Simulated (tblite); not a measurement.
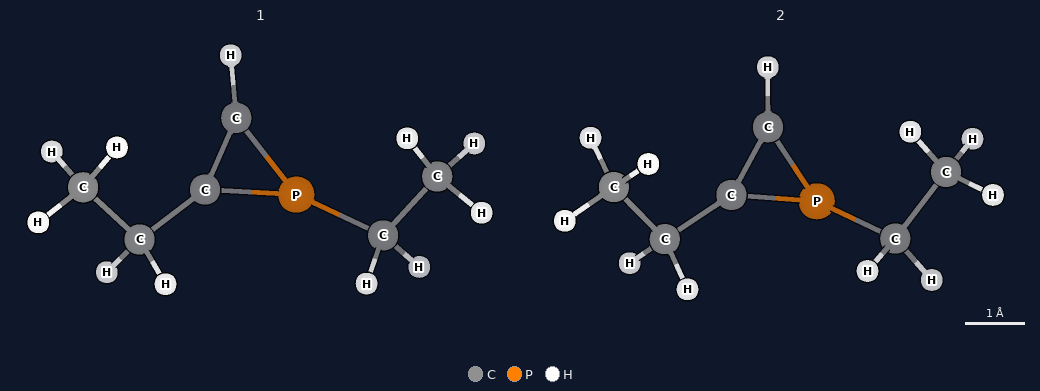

Two geometries of C6H11P, drawn at one scale. One is the start of a relaxation, the other its converged end. Style: ball-and-stick. Shown face on.

Computed with GFN2-xTB geometry optimisation, gas phase in tblite. 

Q: Which one is relaxed?

A: Structure 2 is the relaxed one. Over 101 geometry steps the energy falls by 79.1 kJ/mol. The atom that moves furthest after the best rigid fit is an H atom (0.48 Å). Largest moves by element: H 0.48 Å, P 0.29 Å, C 0.25 Å. Some distances before and after: C–P 1.828 → 1.892 Å, C–C 1.514 → 1.471 Å, C–C 1.484 → 1.527 Å, C–H 1.132 → 1.093 Å. Bond angles that change, for instance: C–P–C 121.1° → 100.9°, C–P–C 117.3° → 101.0°, C–C–H 105.3° → 110.8°.
